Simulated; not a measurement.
**Geometry relaxation, with input and output: Ga3Sb**

System: Ga3Sb (P1, 8 atoms in the cell).
Method: DFT r2SCAN, scalar-relativistic, plane waves, PAW.

The structure was made by swapping elements on the sites of another compound; it need not be a known phase. The run did not end well. It belongs to a series of runs on one base structure; here: anti-BiF3 (D0_3) type (Fm-3m, No. 225); cell x2, atoms moved at random (sigma 0.15 Å) and cell strained at random (1.5 %), then relaxed without symmetry. Figures and captions count atoms from 1; the log counts them from 0 in places.

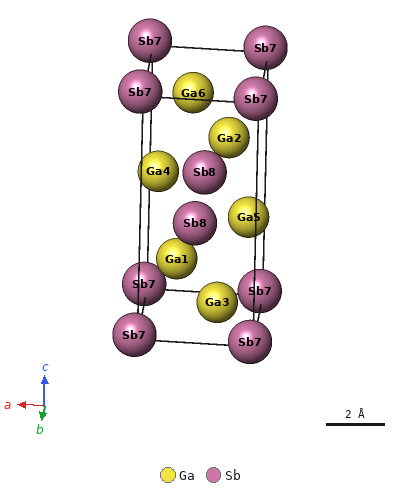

**Figure 1.** The input geometry (spheres-only view of the cell of the calculation, set on other vectors, seen at an oblique angle; atoms are numbered from 1 in the order of the input). An atom can appear more than once, as a periodic image.

## Input file
```yaml
crystal:
  lattice:
    - [-0.0707972899, 3.4189429907, 3.391416717]
    - [3.415799875, 3.4505590291, -0.1024133283]
    - [-3.4414692362, 7.0292007477, -3.5119341933]
  atoms:
    - { symbol: Ga, position: [0.7145312107, 0.7555144997, 0.7683661598] }
    - { symbol: Ga, position: [0.2829828966, 0.2183797264, 0.2453321227] }
    - { symbol: Ga, position: [0.339706013, 0.4129905152, 0.8913190446] }
    - { symbol: Ga, position: [0.8711911477, 0.8925298629, 0.3565974499] }
    - { symbol: Ga, position: [0.1210983075, 0.142738771, 0.6330914165] }
    - { symbol: Ga, position: [0.6241780177, 0.6249921502, 0.1319358677] }
    - { symbol: Sb, position: [0.0219483266, -0.0208560167, -0.0296291844] }
    - { symbol: Sb, position: [0.5243640803, 0.4737104913, 0.5029871232] }
basis:
  ecutwfc: 500
kpoints:
  mp_grid: { grid: [6, 6, 6] }
hamiltonian:
  xc: r2scan
scf:
  occupations: { method: gaussian, width: 0.1 }
output:
  forces: true
  stress: true
  eigenvalues: true
relax:
  adjacent_minimum: "off"
  f_tol: 0.015
  max_steps: 120
  cell: { stress_tol: 0.15 }
```

Run on 1 thread of Intel Xeon (Granite Rapids), 32 GiB of memory available, shared host.

Launched with:
```bash
dft run input.yaml --threads 1 --pin off --max-ram 3072MiB --backend cpu --events-out ev --progress --plain --runs-dir out
```

## Log
```
Engine: dft, x86_64-unknown-linux-gnu
Pseudopotentials: kind: paw
Pseudopotential: Ga, paw, valence charge 13, recommended cutoff 500 eV (meta_gga), Ga.paw
Pseudopotential: Sb, paw, valence charge 15, recommended cutoff 500 eV (meta_gga), Sb.paw
Functional definition: r2SCAN
  parameter k0 = 0.174
  parameter k1 = 0.065
  parameter a1 = 4.9479
  exchange = r2scan_x(k0 = k0, k1 = k1, a1 = a1)
  correlation = r2scan_c
Crystal: 8 atoms, lattice volume = 164.728 Å³
Basis set: ecut = 500 eV, 4157 PW (Γ), exchange–correlation on 144×144×256 points (64 copies of the dense FFT grid, shifted against one another)
Bands: 65, of which v1, the nominal top of the filled ones, is band 54 counted from 1 (53 counted from 0)
Symmetry: 1 space group operations
Space group: P1 (ITA 1), of the structure as read, at distance tolerance 5.5e-5 Å
k-points: 112 of 216 (time reversal used)
Non-local potential: Ga, projectors of the file, l = 0: 2, l = 1: 2, l = 2: 3, l = 3: 1
Non-local potential: Sb, projectors of the file, l = 0: 2, l = 1: 2, l = 2: 2, l = 3: 2
PAW form: soft (Blöchl's): semilocal exchange-correlation on the pseudo side does not see the compensation charge
PAW frozen core: Ga, regenerated for the run's functional (the file was generated under x = pbe(κ = 0.804, μ = 0.2195149727645171), c = pbe(β = 0.06672455060314922))
PAW frozen core: Sb, regenerated for the run's functional (the file was generated under x = pbe(κ = 0.804, μ = 0.2195149727645171), c = pbe(β = 0.06672455060314922))
PAW one-centre angular grid: Ga, 590 points (default); XC on 160 Gauss nodes
PAW one-centre angular grid: Sb, 590 points (default); XC on 160 Gauss nodes
Initial density: superposition of atomic densities (neutral atoms: chi_scale 0, normalization atom), corrected by the library's trained network
Initial wavefunctions: pseudopotential atomic-orbital guess
Functional: x = r2scan, c = r2scan; τ floored in thin density (d = 2e-4 eV/Å³)
SCF iter   1: F=—  HF=-35737.527802 eV  |F-HF|=—  |Δ(HF+E_count)|=         —  Δρ=1.00e-2  dr2=6.86e-2  dr2_τ=3.68e-3  ethr=1.77e-3  ⟨swp⟩=6.9  Hψ=27115  notcnv=0  defer=29
preconditioner: auto → Kerker (q_TF=auto, 2.543 Å⁻¹)  [metal: Δε(μ)=0.007 eV  Ē_g=15.304 eV  σ=0.100 eV  W_gap=0.04  n_scr=38 (ndim 8)  ℏωp=27.1 eV  f_vac=0.000  D(μ)=4.43/eV (n_scr^D=28)]
SCF iter   2: F=—  HF=-35737.575103 eV  |F-HF|=—  |Δ(HF+E_count)|=   4.73e-2  Δρ=2.85e-3  dr2=9.64e-3  dr2_τ=1.85e-4  ethr=6.35e-5  ⟨swp⟩=2.0  Hψ=14159  notcnv=0  defer=401
SCF iter   3: F=—  HF=-35737.575775 eV  |F-HF|=—  |Δ(HF+E_count)|=   6.72e-4  Δρ=2.19e-3  dr2=5.57e-3  dr2_τ=3.68e-5  ethr=8.92e-6  ⟨swp⟩=2.0  Hψ=10443  notcnv=0  defer=401
SCF iter   4: F=—  HF=-35737.576390 eV  |F-HF|=—  |Δ(HF+E_count)|=   6.14e-4  Δρ=7.52e-4  dr2=9.85e-4  dr2_τ=8.49e-6  ethr=5.15e-6  ⟨swp⟩=2.0  Hψ=8256  notcnv=0  defer=401
SCF iter   5: F=—  HF=-35737.576607 eV  |F-HF|=—  |Δ(HF+E_count)|=   2.17e-4  Δρ=1.61e-4  dr2=7.40e-5  dr2_τ=2.77e-7  ethr=9.12e-7  ⟨swp⟩=2.0  Hψ=8469  notcnv=0  defer=401
SCF iter   6: F=—  HF=-35737.576636 eV  |F-HF|=—  |Δ(HF+E_count)|=   2.92e-5  Δρ=5.29e-5  dr2=6.42e-6  dr2_τ=4.74e-8  ethr=6.85e-8  ⟨swp⟩=2.0  Hψ=11561  notcnv=0  defer=401
SCF iter   7: F=—  HF=-35737.576639 eV  |F-HF|=—  |Δ(HF+E_count)|=   3.19e-6  Δρ=2.75e-5  dr2=1.22e-6  dr2_τ=1.07e-8  ethr=5.95e-9  ⟨swp⟩=2.0  Hψ=11851  notcnv=0  defer=401
SCF iter   8: F=—  HF=-35737.576640 eV  |F-HF|=—  |Δ(HF+E_count)|=   8.68e-7  Δρ=1.04e-5  dr2=1.87e-7  dr2_τ=1.39e-9  ethr=1.13e-9  ⟨swp⟩=2.0  Hψ=11842  notcnv=0  defer=401
SCF iter   9: F=-35737.576640 eV  HF=-35737.576640 eV  |F-HF|=1.33e-8  |Δ(HF+E_count)|=   2.51e-7  Δρ=2.73e-6  dr2=1.40e-8  dr2_τ=8.54e-11  ethr=9.26e-11  ⟨swp⟩=10.3  Hψ=32444  notcnv=0
SCF 1 converged in 9 iterations: F = -35737.576640 eV  dr2 = 1.40e-8
  greatest PAW one-centre occupation: 0.994 electrons in one spin orbital (limit 2), on the Ga atom at site 0 (counted from 0), in its partial waves of l = 2
relax step   1: F+E_penalty+E_count = -35737.57664008 eV  Δ(F+E_penalty+E_count) = +0.000e0 eV  max|allowed force component| = 8.501e-1 eV/Å  Δτ_max = 0.0000 Å  P = +2.577 GPa  Ω = 164.728 Å³  (9 SCF iters, dr2 threshold 1.00e-7 eV, accepted)
Crystal: 8 atoms, lattice volume = 170.385 Å³
Basis set: ecut = 500 eV, 4323 PW (Γ), exchange–correlation on 144×144×256 points (64 copies of the dense FFT grid, shifted against one another)
Initial density: handed on by an earlier stage of this run
Initial wavefunctions: those handed on with the density
iter 1 solved again at ethr=2.74e-4 eV; its pass at ethr=3.10e-3 eV (dr2=2.96e-1 eV) is discarded
SCF iter   1: F=—  HF=-35736.720077 eV  |F-HF|=—  |Δ(HF+E_count)|=         —  Δρ=9.51e-3  dr2=2.98e-1  dr2_τ=8.90e-1  ethr=2.74e-4  ⟨swp⟩=1.5  Hψ=35168  notcnv=0
preconditioner: auto → Kerker (q_TF=auto, 2.529 Å⁻¹)  [metal: Δε(μ)=0.022 eV  Ē_g=15.078 eV  σ=0.100 eV  W_gap=0.12  n_scr=42 (ndim 8)  ℏωp=26.7 eV  f_vac=0.000  D(μ)=4.15/eV (n_scr^D=28)]
SCF iter   2: F=—  HF=-35737.922302 eV  |F-HF|=—  |Δ(HF+E_count)|=    1.20e0  Δρ=5.87e-3  dr2=5.48e-2  dr2_τ=5.77e-4  ethr=2.74e-4  ⟨swp⟩=4.1  Hψ=16646  notcnv=0  defer=1
SCF iter   3: F=—  HF=-35737.928074 eV  |F-HF|=—  |Δ(HF+E_count)|=   5.77e-3  Δρ=3.02e-3  dr2=2.07e-2  dr2_τ=1.20e-4  ethr=5.08e-5  ⟨swp⟩=1.0  Hψ=7301  notcnv=0  defer=1
SCF iter   4: F=—  HF=-35737.931317 eV  |F-HF|=—  |Δ(HF+E_count)|=   3.24e-3  Δρ=8.83e-4  dr2=1.49e-3  dr2_τ=1.67e-5  ethr=1.92e-5  ⟨swp⟩=2.2  Hψ=11642  notcnv=0  defer=1
SCF iter   5: F=—  HF=-35737.930870 eV  |F-HF|=—  |Δ(HF+E_count)|=   4.46e-4  Δρ=4.25e-4  dr2=4.19e-4  dr2_τ=3.32e-6  ethr=1.38e-6  ⟨swp⟩=2.0  Hψ=12215  notcnv=0  defer=1
SCF iter   6: F=—  HF=-35737.930956 eV  |F-HF|=—  |Δ(HF+E_count)|=   8.54e-5  Δρ=1.54e-4  dr2=9.83e-5  dr2_τ=6.88e-7  ethr=3.88e-7  ⟨swp⟩=2.0  Hψ=12226  notcnv=0  defer=1
SCF iter   7: F=—  HF=-35737.930981 eV  |F-HF|=—  |Δ(HF+E_count)|=   2.56e-5  Δρ=8.06e-5  dr2=2.40e-5  dr2_τ=5.68e-8  ethr=9.10e-8  ⟨swp⟩=2.0  Hψ=8861  notcnv=0  defer=1
SCF iter   8: F=—  HF=-35737.930983 eV  |F-HF|=—  |Δ(HF+E_count)|=   1.08e-6  Δρ=4.44e-5  dr2=6.54e-6  dr2_τ=2.88e-8  ethr=2.22e-8  ⟨swp⟩=2.5  Hψ=10957  notcnv=0  defer=1
SCF iter   9: F=—  HF=-35737.930982 eV  |F-HF|=—  |Δ(HF+E_count)|=   3.57e-7  Δρ=3.01e-5  dr2=3.08e-6  dr2_τ=1.41e-8  ethr=6.05e-9  ⟨swp⟩=2.0  Hψ=10613  notcnv=0  defer=1
SCF iter  10: F=-35737.930982 eV  HF=-35737.930982 eV  |F-HF|=4.00e-10  |Δ(HF+E_count)|=   4.93e-7  Δρ=6.71e-6  dr2=1.36e-7  dr2_τ=1.21e-9  ethr=7.41e-10  ⟨swp⟩=3.8  Hψ=31980  notcnv=0
SCF 2 converged in 10 iterations: F = -35737.930982 eV  dr2 = 1.36e-7
relax step   2: F+E_penalty+E_count = -35737.93098167 eV  Δ(F+E_penalty+E_count) = -3.543e-1 eV  max|allowed force component| = 2.338e-1 eV/Å  Δτ_max = 0.1729 Å  P = -0.083 GPa  Ω = 170.385 Å³  energy of the carried Pulay correction = -1.662e-3 eV  (10 SCF iters, dr2 threshold 8.00e-7 eV, accepted)
Crystal: 8 atoms, lattice volume = 171.664 Å³
Basis set: ecut = 500 eV, 4351 PW (Γ), exchange–correlation on 144×144×256 points (64 copies of the dense FFT grid, shifted against one another)
iter 1 solved again at ethr=3.34e-4 eV; its pass at ethr=3.10e-3 eV (dr2=3.60e-1 eV) is discarded
SCF iter   1: F=—  HF=-35736.838937 eV  |F-HF|=—  |Δ(HF+E_count)|=         —  Δρ=1.10e-2  dr2=3.59e-1  dr2_τ=1.25e0  ethr=3.34e-4  ⟨swp⟩=1.9  Hψ=42732  notcnv=0
preconditioner: auto → Kerker (q_TF=auto, 2.526 Å⁻¹)  [metal: Δε(μ)=0.011 eV  Ē_g=15.135 eV  σ=0.100 eV  W_gap=0.06  n_scr=42 (ndim 8)  ℏωp=26.6 eV  f_vac=0.000  D(μ)=3.40/eV (n_scr^D=24)]
SCF iter   2: F=—  HF=-35738.129811 eV  |F-HF|=—  |Δ(HF+E_count)|=    1.29e0  Δρ=6.91e-3  dr2=1.01e-1  dr2_τ=6.59e-4  ethr=3.32e-4  ⟨swp⟩=4.0  Hψ=16060  notcnv=0  defer=1
SCF iter   3: F=—  HF=-35738.136879 eV  |F-HF|=—  |Δ(HF+E_count)|=   7.07e-3  Δρ=3.62e-3  dr2=3.99e-2  dr2_τ=1.72e-4  ethr=9.37e-5  ⟨swp⟩=2.0  Hψ=8692  notcnv=0  defer=41
SCF iter   4: F=—  HF=-35738.141439 eV  |F-HF|=—  |Δ(HF+E_count)|=   4.56e-3  Δρ=1.15e-3  dr2=2.23e-3  dr2_τ=3.24e-5  ethr=3.69e-5  ⟨swp⟩=2.2  Hψ=13386  notcnv=0  defer=53
SCF iter   5: F=—  HF=-35738.140328 eV  |F-HF|=—  |Δ(HF+E_count)|=   1.11e-3  Δρ=6.22e-4  dr2=8.66e-4  dr2_τ=4.86e-6  ethr=2.06e-6  ⟨swp⟩=3.0  Hψ=17514  notcnv=0  defer=53
SCF iter   6: F=—  HF=-35738.140468 eV  |F-HF|=—  |Δ(HF+E_count)|=   1.39e-4  Δρ=2.30e-4  dr2=2.03e-4  dr2_τ=1.13e-6  ethr=8.02e-7  ⟨swp⟩=3.0  Hψ=12465  notcnv=0  defer=53
SCF iter   7: F=—  HF=-35738.140498 eV  |F-HF|=—  |Δ(HF+E_count)|=   2.99e-5  Δρ=1.27e-4  dr2=4.68e-5  dr2_τ=1.54e-7  ethr=1.88e-7  ⟨swp⟩=3.0  Hψ=13108  notcnv=0  defer=57
SCF iter   8: F=—  HF=-35738.140501 eV  |F-HF|=—  |Δ(HF+E_count)|=   3.06e-6  Δρ=6.75e-5  dr2=1.14e-5  dr2_τ=5.71e-8  ethr=4.33e-8  ⟨swp⟩=2.6  Hψ=12652  notcnv=0  defer=63
SCF iter   9: F=—  HF=-35738.140499 eV  |F-HF|=—  |Δ(HF+E_count)|=   1.48e-6  Δρ=4.23e-5  dr2=5.04e-6  dr2_τ=2.00e-8  ethr=1.05e-8  ⟨swp⟩=2.3  Hψ=12494  notcnv=0  defer=63
```

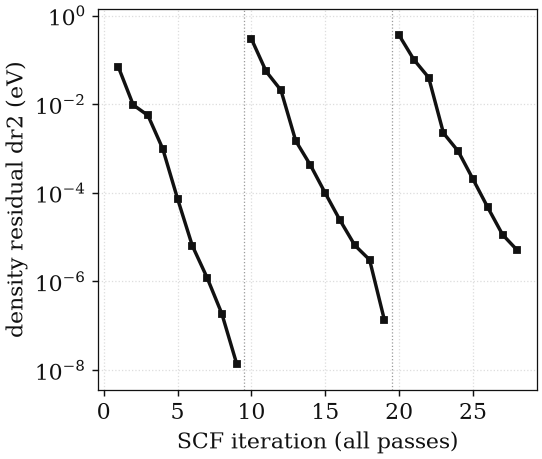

**Figure 2.** Convergence of the self-consistent field: density residual dr2 against the SCF iteration. Dotted lines part the SCF passes that the log prints in full.

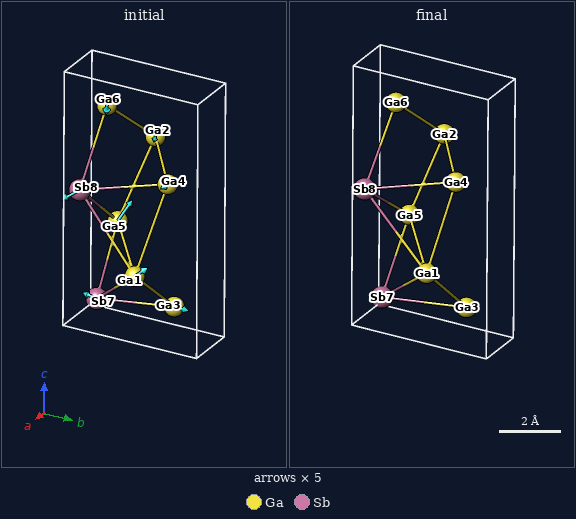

**Figure 3.** Before (left) and after (right) the relaxation, at one scale (ball-and-stick view of the cell of the calculation, set on other vectors, seen slightly off an axis). The teal arrows give the displacements (without the part carried along by the change of the cell), magnified 5 times. The run was cut off at its time limit before the relaxation converged, so the last structure is only a point on the way. Over 1 geometry step the energy falls by 0.354 eV per cell of the calculation. Largest force component: 0.85 eV/Å at the start, 0.23 eV/Å at the end. Pressure: 2.58 GPa at the start and −0.08 GPa at the end. The largest move relative to the cell is that of Ga5, 0.18 Å. By element the largest moves are Ga 0.18 Å, Sb 0.15 Å. The drawn cell changes as follows: a 4.816 → 4.809 Å (−0.2 %), b 4.856 → 4.891 Å (+0.7 %), c 8.453 → 8.637 Å (+2.2 %), α 105.1° → 105.4°, β 91.6° → 91.2°, γ 118.6° → 118.0°; the volume changes by +3.4 %. Among the contacts that change: Ga3–Sb7 2.619 → 2.875 Å, Ga1–Ga6 2.924 → 3.158 Å, Ga5–Sb7 2.711 → 2.935 Å, Ga1–Sb7 3.088 → 3.304 Å. The space group stays P1 (No. 1). (Atoms are counted from 1 in the order of the input.)

## Trajectory as extended XYZ (Å, eV, eV/Å), 2 frames, from step=1 to step=2
```
8
Lattice="-0.0708 3.4189 3.3914 3.4158 3.4506 -0.1024 -3.4415 7.0292 -3.5119" Properties=species:S:1:pos:R:3:forces:R:3 step=1 energy=-35737.57664 pressure_GPa=2.58
Ga   -0.1142   10.4509   -0.3526    0.1423  -0.0858   0.3881
Ga   -0.1184    3.4455    0.0758   -0.0865   0.0241  -0.1809
Ga   -1.6808    8.8517   -2.0205   -0.6542  -0.6140   0.5473
Ga    1.7598    8.5649    1.6108   -0.0663   0.1408   0.1613
Ga   -1.6998    5.3567   -1.8273    0.4174  -0.5936   0.3691
Ga    1.6366    5.2180    1.5895   -0.2419  -0.0059  -0.1711
Sb    0.0292   -0.2052    0.1806    0.4859   0.7872  -0.8501
Sb   -0.1500    6.9629   -0.0366    0.0033   0.3471  -0.2637
8
Lattice="-0.0703 3.3955 3.4043 3.4623 3.4525 -0.1272 -3.5324 7.0981 -3.6457" Properties=species:S:1:pos:R:3:forces:R:3 step=2 energy=-35737.93098 pressure_GPa=-0.08
Ga   -0.1514   10.4250   -0.3577    0.0535  -0.0051   0.0710
Ga   -0.1601    3.4754    0.0066    0.0310  -0.0045  -0.0366
Ga   -1.8271    8.8642   -2.0869    0.0105  -0.0009   0.0557
Ga    1.7707    8.6433    1.5535    0.0794   0.0213   0.1396
Ga   -1.6905    5.2622   -1.8187   -0.1034  -0.1542   0.1093
Ga    1.6010    5.2243    1.4979   -0.1244  -0.0005  -0.1090
Sb    0.1236   -0.1798    0.1183    0.0479  -0.0471   0.0038
Sb   -0.1578    7.0963   -0.2032    0.0056   0.1911  -0.2338
```

## Outcome

| quantity | value |
| --- | --- |
| outcome | stopped at the time limit |
| space group (tolerance 0.01 Å) | P1 (1) |
| final cell | a = 4.809 Å, b = 4.891 Å, c = 8.726 Å, α = 72.63°, β = 73.47°, γ = 61.99° |
| wall time | 5.1 min |
| peak memory | 1.4 GiB |

## Diagnosis

The run was cut off by its time limit, so the output is incomplete.
